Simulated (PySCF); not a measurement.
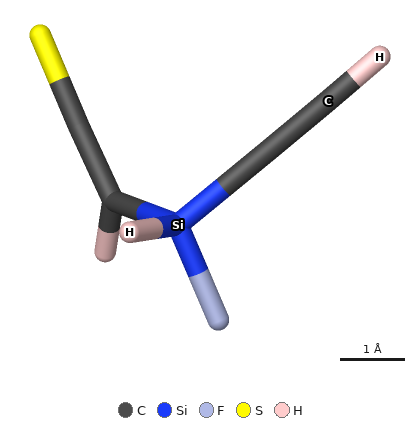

Fig. 1: The input geometry (stick view, seen at a tilt).

**Run report: C4H3FSSi, geometry relaxation**

C4H3FSSi, computed with PBE0-D3(BJ)/def2-SVP geometry optimisation, gas phase (PySCF 2.14.0).

It belongs to a series of runs on one base structure; here: C replaced by Si.

### Input file
```
{"job": {"xc": "PBE0", "basis": "def2-SVP", "d3": "d3bj", "grid": 1, "shake": 0.01, "kind": "geom"}, "charge": 0, "multiplicity": 1}
C      1.810970     1.724380     0.606400
C      1.296340     0.690980     0.292310
Si     0.495830    -0.909830    -0.179580
F      1.431340    -1.582820    -1.342780
C     -1.154660    -0.614200    -1.004840
C     -2.114300     0.048770    -0.427950
S     -3.185200     0.842730     0.354320
H      2.241680     2.676160     0.860780
H      0.499440    -1.866700     0.937460
H     -1.271000    -1.030410    -1.970020
```

The first line tells a small driver script what to run in PySCF; the rest is the geometry in Å.

Machine: 1 CPU thread, shared host.

Launched with:
```bash
OMP_NUM_THREADS=1 python <driver script> task.json out
```

### The program's output
```
step   0  E = -940.77180845  max force = 0.047688
step   1  E = -940.77440583  max force = 0.008196
step   2  E = -940.77506575  max force = 0.003420
step   3  E = -940.77538255  max force = 0.002122
step   4  E = -940.77569520  max force = 0.003740
step   5  E = -940.77606234  max force = 0.004653
step   6  E = -940.77637910  max force = 0.003263
step   7  E = -940.77661938  max force = 0.003134
step   8  E = -940.77712795  max force = 0.004822
step   9  E = -940.77756108  max force = 0.007488
step  10  E = -940.77786115  max force = 0.004342
step  11  E = -940.77808404  max force = 0.000761
step  12  E = -940.77809307  max force = 0.001125
step  13  E = -940.77810325  max force = 0.000423
optimisation converged
```

### Trajectory as extended XYZ (Å, eV, eV/Å), 14 frames, from step=0 to step=13
```
10
Properties=species:S:1:pos:R:3:forces:R:3 step=0 energy=-25599.70484
C     1.8110    1.7244    0.6064    0.8503   1.9981   0.5160
C     1.2963    0.6910    0.2923   -1.2534  -2.4522  -0.5603
Si    0.4958   -0.9098   -0.1796    0.5005   0.5014  -0.7040
F     1.4313   -1.5828   -1.3428   -0.2694   0.1156   0.2433
C    -1.1547   -0.6142   -1.0048    0.8925   0.1450   1.2547
C    -2.1143    0.0488   -0.4279    0.0336   0.0120   0.1276
S    -3.1852    0.8427    0.3543   -0.4714   0.3370   0.2437
H     2.2417    2.6762    0.8608    0.0637  -0.0157   0.0403
H     0.4994   -1.8667    0.9375   -0.1294  -0.0551   0.2504
H    -1.2710   -1.0304   -1.9700   -0.2169  -0.5860  -1.4117
10
Properties=species:S:1:pos:R:3:forces:R:3 step=1 energy=-25599.77552
C     1.6574    1.7890    0.7490   -0.1994   0.0052   0.1621
C     1.1600    0.7369    0.3943    0.2402  -0.0655  -0.3323
Si    0.5997   -0.8600   -0.2951   -0.3003   0.0715   0.4214
F     1.5623   -1.3355   -1.5083    0.0604   0.0044  -0.0064
C    -1.1004   -0.7114   -1.0129    0.0749  -0.0912  -0.3898
C    -2.0746   -0.0679   -0.4190   -0.0255   0.0531  -0.0418
S    -3.1933    0.7198    0.3221   -0.0054  -0.0128   0.0304
H     2.0465    2.7243    1.1061    0.0789   0.0696  -0.0087
H     0.6525   -1.8629    0.7992    0.1168  -0.1115  -0.1144
H    -1.2655   -1.1596   -2.0107   -0.0407   0.0772   0.2795
10
Properties=species:S:1:pos:R:3:forces:R:3 step=2 energy=-25599.79347
C     1.6513    1.7923    0.7492   -0.1593   0.0063   0.1339
C     1.1667    0.7363    0.3864    0.1695   0.0035  -0.1758
Si    0.5902   -0.8628   -0.2816   -0.1402   0.0161   0.1642
F     1.5557   -1.3304   -1.4967    0.0685  -0.0070  -0.0579
C    -1.1033   -0.7082   -1.0192    0.0753   0.0077  -0.0449
C    -2.0731   -0.0578   -0.4243   -0.0387   0.0394  -0.0117
S    -3.1852    0.7316    0.3251    0.0058  -0.0037   0.0103
H     2.0417    2.7307    1.1042    0.0314  -0.0142  -0.0363
H     0.6791   -1.8930    0.7843    0.0128  -0.0287  -0.0420
H    -1.2786   -1.1659   -2.0028   -0.0250  -0.0195   0.0604
10
Properties=species:S:1:pos:R:3:forces:R:3 step=3 energy=-25599.80209
C     1.6264    1.7924    0.7539   -0.0981   0.0052   0.0820
C     1.1744    0.7300    0.3693    0.1041   0.0107  -0.0520
Si    0.5933   -0.8720   -0.2831    0.0004  -0.0062  -0.0440
F     1.5567   -1.3328   -1.5068    0.0073   0.0046  -0.0111
C    -1.1012   -0.7078   -1.0146    0.0071   0.0576   0.1091
C    -2.0597   -0.0365   -0.4222    0.0060   0.0118  -0.0007
S    -3.1547    0.7743    0.3294    0.0093   0.0024  -0.0066
H     2.0055    2.7342    1.1126    0.0094  -0.0171  -0.0249
H     0.7026   -1.9183    0.7639   -0.0219   0.0026   0.0052
H    -1.2987   -1.1905   -1.9777   -0.0236  -0.0715  -0.0572
10
Properties=species:S:1:pos:R:3:forces:R:3 step=4 energy=-25599.81060
C     1.5756    1.7896    0.7664   -0.0080   0.0207   0.0118
C     1.1835    0.7191    0.3418    0.0124  -0.0125   0.0576
Si    0.6057   -0.8873   -0.3004    0.1089  -0.0159  -0.1923
F     1.5595   -1.3402   -1.5380   -0.0482   0.0190   0.0412
C    -1.0988   -0.7184   -1.0044   -0.0348   0.0596   0.1453
C    -2.0255   -0.0001   -0.4152    0.0277  -0.0002  -0.0028
S    -3.0779    0.8666    0.3346    0.0067   0.0098  -0.0134
H     1.9248    2.7374    1.1392   -0.0139  -0.0145  -0.0034
H     0.7381   -1.9452    0.7315   -0.0315   0.0185   0.0326
H    -1.3405   -1.2487   -1.9309   -0.0192  -0.0844  -0.0765
10
Properties=species:S:1:pos:R:3:forces:R:3 step=5 energy=-25599.82059
C     1.4937    1.7784    0.7875    0.0943   0.0485  -0.0609
C     1.1951    0.7036    0.3026   -0.0918  -0.0476   0.1325
Si    0.6311   -0.9077   -0.3383    0.1445  -0.0153  -0.2393
F     1.5580   -1.3455   -1.6029   -0.0731   0.0278   0.0728
C    -1.0991   -0.7453   -0.9764   -0.0477   0.0321   0.1055
C    -1.9675    0.0567   -0.4059    0.0435   0.0117  -0.0042
S    -2.9428    1.0277    0.3192    0.0002   0.0089  -0.0192
H     1.7870    2.7325    1.1905   -0.0348  -0.0080   0.0228
H     0.8035   -1.9737    0.6792   -0.0223   0.0150   0.0322
H    -1.4144   -1.3538   -1.8309   -0.0128  -0.0730  -0.0423
10
Properties=species:S:1:pos:R:3:forces:R:3 step=6 energy=-25599.82921
C     1.3971    1.7561    0.8116    0.1678   0.0553  -0.1177
C     1.2047    0.6876    0.2622   -0.1618  -0.0544   0.1562
Si    0.6631   -0.9270   -0.3901    0.1106  -0.0106  -0.1531
F     1.5405   -1.3370   -1.6967   -0.0461   0.0289   0.0594
C    -1.1040   -0.7859   -0.9210   -0.0485  -0.0047   0.0328
C    -1.8935    0.1253   -0.4017    0.0348   0.0266  -0.0194
S    -2.7678    1.2325    0.2530   -0.0097  -0.0007  -0.0186
H     1.6164    2.7106    1.2579   -0.0435  -0.0042   0.0389
H     0.8978   -1.9997    0.6081   -0.0050  -0.0031   0.0052
H    -1.5098   -1.4896   -1.6585    0.0013  -0.0331   0.0163
10
Properties=species:S:1:pos:R:3:forces:R:3 step=7 energy=-25599.83575
C     1.3849    1.7486    0.8204    0.1476   0.0173  -0.1209
C     1.2109    0.6847    0.2555   -0.1611  -0.0213   0.1252
Si    0.6757   -0.9271   -0.4114    0.0303   0.0168  -0.0126
F     1.5195   -1.3155   -1.7435   -0.0071   0.0250   0.0127
C    -1.1114   -0.8062   -0.8784   -0.0251  -0.0446  -0.0266
C    -1.8821    0.1461   -0.4072    0.0458   0.0460  -0.0218
S    -2.7365    1.3043    0.1814   -0.0129  -0.0080  -0.0067
H     1.5815    2.6981    1.2873   -0.0286  -0.0028   0.0290
H     0.9473   -2.0036    0.5738    0.0037  -0.0189  -0.0211
H    -1.5452   -1.5566   -1.5532    0.0074  -0.0095   0.0428
10
Properties=species:S:1:pos:R:3:forces:R:3 step=8 energy=-25599.84959
C     1.4002    1.7438    0.8308    0.0452  -0.0535  -0.0624
C     1.2067    0.6842    0.2638   -0.1082   0.0428   0.0178
Si    0.6829   -0.9169   -0.4389   -0.0794   0.0185   0.2479
F     1.4628   -1.2460   -1.8193    0.0896   0.0239  -0.1057
C    -1.1312   -0.8494   -0.7932    0.0049  -0.1147  -0.0923
C    -1.8758    0.1676   -0.4289   -0.0022   0.0476  -0.0474
S    -2.7134    1.3996    0.0150   -0.0025   0.0018   0.0217
H     1.5836    2.6807    1.3270    0.0179   0.0109  -0.0050
H     1.0267   -2.0076    0.5082    0.0159  -0.0403  -0.0619
H    -1.5979   -1.6832   -1.3397    0.0189   0.0631   0.0873
10
Properties=species:S:1:pos:R:3:forces:R:3 step=9 energy=-25599.86137
C     1.4314    1.7333    0.8420   -0.0285  -0.0494   0.0300
C     1.2050    0.6831    0.2710   -0.0589   0.0597  -0.0963
Si    0.6811   -0.8985   -0.4729   -0.0877  -0.0404   0.3850
F     1.3508   -1.1224   -1.9282    0.1314   0.0452  -0.1819
C    -1.1586   -0.9009   -0.6447    0.0113  -0.1529  -0.0710
C    -1.8743    0.1851   -0.4722   -0.0596   0.0301  -0.0767
S    -2.6876    1.4943   -0.2733    0.0213   0.0113   0.0553
H     1.6184    2.6532    1.3675    0.0547   0.0249  -0.0350
H     1.1408   -2.0221    0.3824   -0.0045  -0.0371  -0.0732
H    -1.6624   -1.8322   -0.9469    0.0205   0.1086   0.0637
10
Properties=species:S:1:pos:R:3:forces:R:3 step=10 energy=-25599.86954
C     1.4495    1.7376    0.8388   -0.0522  -0.0455   0.0492
C     1.1812    0.6834    0.2940   -0.0146   0.0459  -0.0769
Si    0.6690   -0.8985   -0.4570   -0.0813  -0.0206   0.2233
F     1.3613   -1.0887   -1.9101    0.0917   0.0243  -0.0948
C    -1.1688   -0.9106   -0.6557    0.0448  -0.0763  -0.0416
C    -1.8844    0.1752   -0.4782   -0.0517   0.0184  -0.0443
S    -2.6921    1.4851   -0.2612    0.0181   0.0041   0.0348
H     1.6705    2.6618    1.3438    0.0454   0.0153  -0.0398
H     1.1248   -2.0344    0.3830    0.0040  -0.0253  -0.0562
H    -1.6665   -1.8380   -0.9730   -0.0041   0.0597   0.0463
10
Properties=species:S:1:pos:R:3:forces:R:3 step=11 energy=-25599.87560
C     1.4546    1.7320    0.8393   -0.0209  -0.0081   0.0302
C     1.1560    0.6777    0.3110    0.0134   0.0137  -0.0123
Si    0.6549   -0.9016   -0.4505   -0.0076  -0.0090  -0.0330
F     1.3563   -1.0304   -1.9117    0.0091   0.0066   0.0231
C    -1.1842   -0.9263   -0.6362    0.0391   0.0188  -0.0033
C    -1.8834    0.1763   -0.4930   -0.0190  -0.0043   0.0144
S    -2.6578    1.5092   -0.2974    0.0031  -0.0031   0.0002
H     1.7155    2.6608    1.3162    0.0105   0.0005  -0.0211
H     1.1297   -2.0639    0.3391   -0.0059  -0.0045   0.0015
H    -1.6970   -1.8611   -0.8922   -0.0218  -0.0105   0.0003
10
Properties=species:S:1:pos:R:3:forces:R:3 step=12 energy=-25599.87585
C     1.4489    1.7335    0.8381    0.0007  -0.0007   0.0022
C     1.1514    0.6768    0.3143    0.0003  -0.0020   0.0159
Si    0.6545   -0.9057   -0.4436    0.0065   0.0070  -0.0578
F     1.3897   -1.0468   -1.8872   -0.0120   0.0045   0.0206
C    -1.1802   -0.9171   -0.6694    0.0157   0.0121   0.0063
C    -1.8859    0.1754   -0.4842    0.0107   0.0080   0.0222
S    -2.6651    1.4964   -0.2347   -0.0035  -0.0078  -0.0102
H     1.7167    2.6673    1.3011   -0.0007  -0.0010  -0.0032
H     1.1053   -2.0674    0.3609   -0.0046  -0.0020   0.0064
H    -1.6908   -1.8397   -0.9705   -0.0129  -0.0180  -0.0023
10
Properties=species:S:1:pos:R:3:forces:R:3 step=13 energy=-25599.87613
C     1.4535    1.7316    0.8396   -0.0018   0.0001   0.0032
C     1.1540    0.6765    0.3137    0.0020  -0.0022   0.0046
Si    0.6547   -0.9032   -0.4487    0.0030   0.0020  -0.0217
F     1.3780   -1.0353   -1.8986   -0.0035   0.0029   0.0078
C    -1.1819   -0.9200   -0.6547    0.0053   0.0019  -0.0031
C    -1.8868    0.1757   -0.4864    0.0042   0.0037   0.0121
S    -2.6671    1.5002   -0.2606   -0.0016  -0.0035  -0.0026
H     1.7222    2.6641    1.3046    0.0006   0.0004  -0.0020
H     1.1134   -2.0677    0.3475   -0.0022   0.0000   0.0017
H    -1.6953   -1.8491   -0.9316   -0.0060  -0.0051   0.0001
```

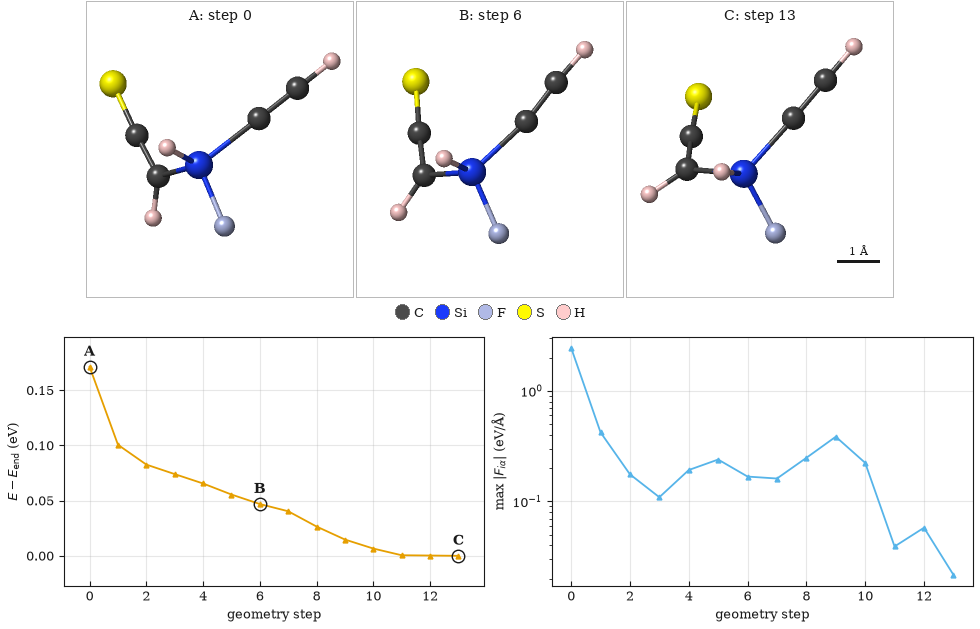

Fig. 2: Frames of the relaxation (ball-and-stick view, seen at a tilt) above the curves, on which the letters mark them (steps are counted from 0).

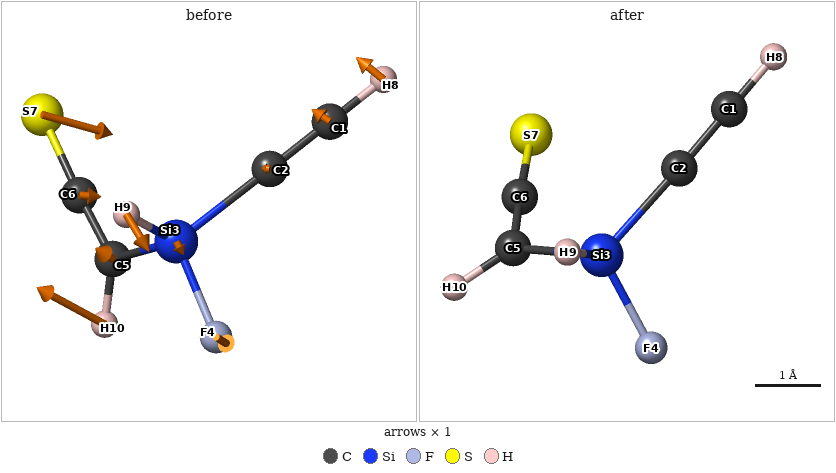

Fig. 3: Before (left) and after (right) the relaxation, at one scale (ball-and-stick view, seen at a tilt). The orange arrows give the displacements, at true length. The largest move after the best rigid fit is that of H10, 1.41 Å. Largest moves by element: H 1.41 Å, S 1.26 Å, F 0.61 Å, C 0.45 Å, Si 0.24 Å. Among the contacts that change: C5–H10 1.058 → 1.097 Å, C2–Si3 1.851 → 1.824 Å, Si3–C5 1.869 → 1.848 Å, C1–C2 1.196 → 1.216 Å. Among the angles that change: F4–Si3–C5 104.8° → 110.0°, C5–Si3–H9 116.1° → 111.1°, Si3–C5–H10 116.0° → 120.1°. Over 13 geometry steps the energy falls by 0.171 eV. Largest force component: 2.5 eV/Å at the start, 0.022 eV/Å at the end. (Atoms are counted from 1 in the order of the input.)

### Results in brief

```tsv
quantity	value
outcome	converged
total energy	−940.778103 hartree
dipole moment	1.58 D
point group	C1
wall time	89 s
peak memory	0.51 GiB
```

Hardware used: one thread of Arm Neoverse V1. The machine was shared with other jobs.
